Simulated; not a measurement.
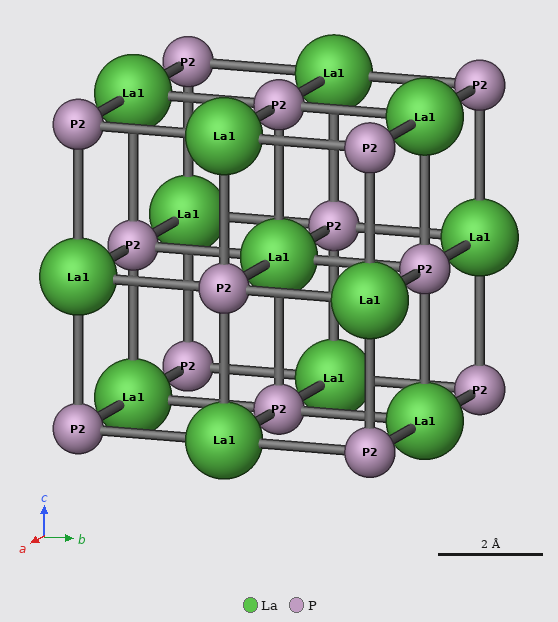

**Figure 1.** The input geometry (ball-and-stick view of the cell 4 times as large as that of the calculation, set on its symmetry axes, seen slightly off an axis; atoms are numbered from 1 in the order of the input). Near neighbours in the crystal (not all of them lie inside the picture): La has 6 P at 3.01 Å; P has 6 La at 3.01 Å.

**Run report: LaP, single-point calculation**

System: LaP (Fm-3m, 2 atoms in the cell).
Method: DFT, PBEsol, plane waves, PAW, no spin polarisation.

The structure was built on a prototype by a generator; it need not be a known phase. Figures and captions count atoms from 1; the log counts them from 0 in places.

### Input file
```yaml
crystal:
  lattice:
    - [0.0, 3.0124996987, 3.0124996987]
    - [3.0124996987, 0.0, 3.0124996987]
    - [3.0124996987, 3.0124996987, 0.0]
  atoms:
    - { symbol: La, position: [0.5, 0.5, 0.5] }
    - { symbol: P, position: [0.0, 0.0, 0.0] }
basis:
  ecutwfc: 420
  ecutrho_ratio: 4
kpoints:
  mp_grid: { grid: [10, 10, 10], shift: [0.5, 0.5, 0.5] }
hamiltonian:
  xc: pbesol
scf:
  occupations: { method: gaussian, width: 0.05 }
output:
  forces: true
  stress: true
```

Hardware: 4 threads of Arm Neoverse V1, 24 GiB of memory available, shared host.

Launch command:
```bash
dft run input.yaml --threads 4 --pin off --max-ram 9216MiB --backend cpu --events-out ev --progress --plain --runs-dir out
```

### The program's output
```
Warning: crystal.symmetry: narrowed to the stabiliser of the k-point mesh — unitary ops 48 → 12; excluded 36 operations that carry a point of the 10×10×10 mesh (shift [0.5, 0.5, 0.5]) off the mesh (the run samples exactly the mesh kpoints.mp_grid names, as under crystal.symmetry.detect: false, and its converged state has the mesh's symmetry, not the crystal's; ε∞, the Born charges and the force constants of a linear response (`dielectric:` by the response, `phonons.method: dfpt`) are averaged over those of the crystal's operations that the state keeps within a tolerance, where `mesh_tensors`, `unaveraged_element` or `gamma_mean_max_change_ev_ang2` stands beside them; a row that `dielectric.field_direction` solves alone is averaged likewise, with nothing beside; a Γ-centred mesh of equal divisions is mapped onto itself by every operation and keeps the whole group, as does a half-shifted one under kpoints.further_shifts: images)
Engine: dft, aarch64-unknown-linux-gnu
Pseudopotentials: kind: paw
Pseudopotential: La, paw, valence charge 11, recommended cutoff 420 eV (normal), La.paw
Pseudopotential: P, paw, valence charge 5, recommended cutoff 420 eV (normal), P.paw
Functional definition: PBEsol
  exchange = pbesol_x
  correlation = pbesol_c
Crystal: 2 atoms, lattice volume = 54.678 Å³
Basis set: ecut = 420 eV, 1067 PW (Γ), exchange–correlation on 60×60×60 points (8 copies of the dense FFT grid, shifted against one another)
Bands: 12, of which v1, the nominal top of the filled ones, is band 8 counted from 1 (7 counted from 0)
Symmetry: 12 space group operations
k-points: 110 of 1000
Non-local potential: La, projectors of the file, l = 0: 3, l = 1: 2, l = 2: 2, l = 3: 3
Non-local potential: P, projectors of the file, l = 0: 2, l = 1: 2, l = 2: 2
PAW form: soft (Blöchl's): semilocal exchange-correlation on the pseudo side does not see the compensation charge
PAW frozen core: La, regenerated for the run's functional, and the local potential with it (the file was generated under x = pbe(κ = 0.804, μ = 0.2195149727645171), c = pbe(β = 0.06672455060314922))
PAW frozen core: P, regenerated for the run's functional, and the local potential with it (the file was generated under x = pbe(κ = 0.804, μ = 0.2195149727645171), c = pbe(β = 0.06672455060314922))
PAW one-centre angular grid: La, 590 points (default); XC on 64 Gauss nodes
PAW one-centre angular grid: P, 110 points (default); XC on 64 Gauss nodes
Initial density: superposition of atomic densities (neutral atoms: chi_scale 0, normalization atom), corrected by the library's trained network
Initial wavefunctions: pseudopotential atomic-orbital guess
Functional: x = pbesol(κ = 0.804, μ = 0.12345679012345678), c = pbesol(β = 0.046)
SCF iter   1: F=—  HF=-6904.430514 eV  |F-HF|=—  |Δ(HF+E_count)|=         —  Δρ=3.28e-3  dr2=1.11e-2  ethr=1.77e-3  ⟨swp⟩=5.1  Hψ=7247  notcnv=0
preconditioner: auto → none  [insulator: Δε(μ)=0.074 eV  Ē_g=10.866 eV  σ=0.050 eV  W_gap=0.70  n_scr=14 (ndim 8)  ℏωp=18.8 eV  f_vac=0.000  D(μ)=0.15/eV (n_scr^D=0)  ε∞_Penn≈4.0]
SCF iter   2: F=—  HF=-6904.427654 eV  |F-HF|=—  |Δ(HF+E_count)|=   2.86e-3  Δρ=1.44e-3  dr2=2.05e-3  ethr=6.93e-5  ⟨swp⟩=2.2  Hψ=3134  notcnv=0
SCF iter   3: F=—  HF=-6904.427098 eV  |F-HF|=—  |Δ(HF+E_count)|=   5.55e-4  Δρ=5.95e-4  dr2=1.43e-4  ethr=1.28e-5  ⟨swp⟩=2.0  Hψ=2326  notcnv=0
SCF iter   4: F=—  HF=-6904.427108 eV  |F-HF|=—  |Δ(HF+E_count)|=   9.59e-6  Δρ=2.12e-4  dr2=1.21e-5  ethr=8.94e-7  ⟨swp⟩=2.3  Hψ=1753  notcnv=0
SCF iter   5: F=—  HF=-6904.427108 eV  |F-HF|=—  |Δ(HF+E_count)|=   3.29e-7  Δρ=1.68e-5  dr2=8.83e-8  ethr=7.54e-8  ⟨swp⟩=1.8  Hψ=1901  notcnv=0
SCF iter   6: F=-6904.427108 eV  HF=-6904.427108 eV  |F-HF|=1.02e-9  |Δ(HF+E_count)|=   3.94e-8  Δρ=1.53e-6  dr2=1.58e-9  ethr=5.52e-10  ⟨swp⟩=3.0  Hψ=5427  notcnv=0
SCF 1 converged in 6 iterations: F = -6904.427108 eV  dr2 = 1.58e-9
  greatest PAW one-centre occupation: 0.972 electrons in one spin orbital (limit 2), on the La atom at site 0 (counted from 0), in its partial waves of l = 0
SCF converged after 6 iterations
Free energy (F): -6904.427108 eV
Harris-Foulkes:  -6904.427108 eV  (|F-HF|=1.02e-9)
Internal energy: -6904.426995 eV  (E = F + TS)
E sigma→0 (E₀):  -6904.427051 eV
Entropy (-TS):   -0.000112 eV (-0.056 meV/atom)
Fermi energy:    8.922694 eV
--- Per-component energies (eV) ---
  E_band       = -39.065988
  E_kinetic    = 260.998086
  E_local      = -392.458917  (includes V_loc(G=0)·N_el)
  E_nonlocal   = 131.564731
  E_hartree    = 120.907353
  E_xc         = -199.311728
  E_vxc        = -207.828291  (∫ρ·V_xc dr)
  E_paw        = -5883.182606  (= ΣΔE_a)
  E_vpaw       = -73.156677  (= ΣTr[D̂ρ^β])
  E_aug_tail   = 0.000003  (compensation charges beyond the density's cutoff)
  E_ewald      = -943.159522
  E_core_change = 0.215606  (= ΣΔE_core)
  E_smearing   = -0.000112  (= −TS)
  E_closure    = -0.000000  (closes the sum)
  Σ components = -6904.427108   (vs F -6904.427108, Δ=0.00e0)
--- Forces (eV/Å), atoms counted from 1 ---
  atom   1  La     0.00000000     0.00000000     0.00000000
  atom   2  P     -0.00000000     0.00000000    -0.00000000
  max |Σ_I F_I| component: 1.03e-29 eV/Å
--- Stress (GPa, compression-positive) ---
       -1.708928      -0.022752      -0.022752
       -0.022752      -1.708928      -0.022752
       -0.022752      -0.022752      -1.708928
  P = ⅓ Tr σ = -1.7089 GPa (-17.089 kbar)
```

### Key numbers

| quantity | value |
| --- | --- |
| outcome | converged |
| space group (tolerance 0.01 Å) | Fm-3m (225) |
| electrons treated | 16 |
| free energy | −6904.4271 eV |
| Fermi energy | 8.923 eV |
| pressure | −1.71 GPa |
| largest force (length of the vector) | under 0.001 eV/Å |
| wall time | 1.2 s (CPU time 4.2 s) |
| peak memory | 0.4 GiB |

### Remarks

Settings chosen away from the usual ones: kpoints.mp_grid.shift = [0.5, 0.5, 0.5]. The program warns: the k-point mesh lowers the symmetry that the run can use.
